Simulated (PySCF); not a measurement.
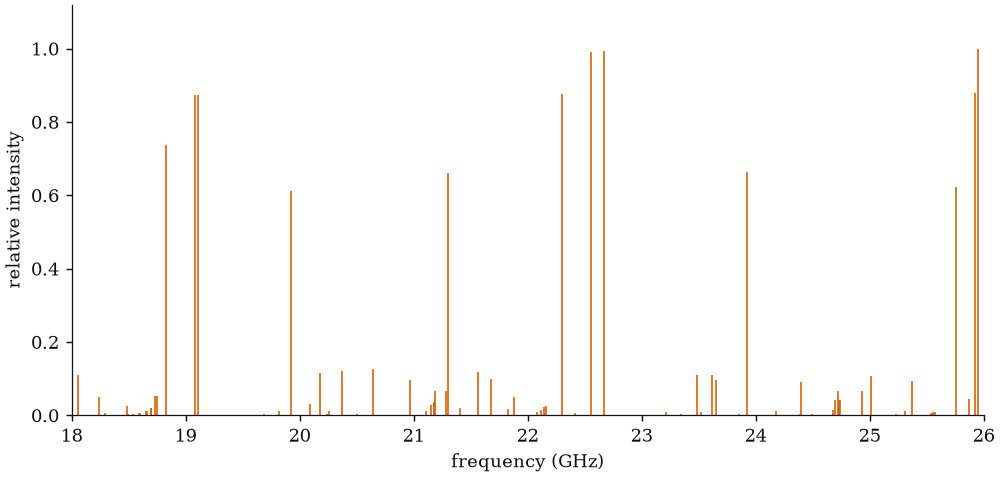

Simulated rotational absorption lines between 18 and 26 GHz at 2 K: rigid rotor with the equilibrium constants and dipole of one optimised conformer (PBE0-D3(BJ)/def2-SVP, PySCF), commonest isotopes; no centrifugal distortion, hyperfine structure, internal rotation or nuclear-spin weights; lines within 1 MHz of each other are summed.

Which molecule gives this spectrum?
A. C₄H₆F₂O₂ (5,5-difluoro-1,3-dioxane), SMILES FC1(F)COCOC1
B. C₄H₆O₂ (methacrylic acid), SMILES C=C(C)C(=O)O
C. C₅H₉N, SMILES C#CCNCC

Answer. Option A. Rotational constants A, B, C = 3.467, 1.881, 1.634 GHz, |μa|, |μb|, |μc| = 0.74, 0.00, 2.11 D.

Known limits of this run: coarse grid, loose stop and no frequency check, small forces are noise and the end may be a saddle.

Run times: 3 timed runs behind this (PBE0-D3(BJ)/def2-SVP geometry optimisation; inputs of 12 to 15 atoms) took 32 to 62 s of wall time each, on one thread (processor not recorded).
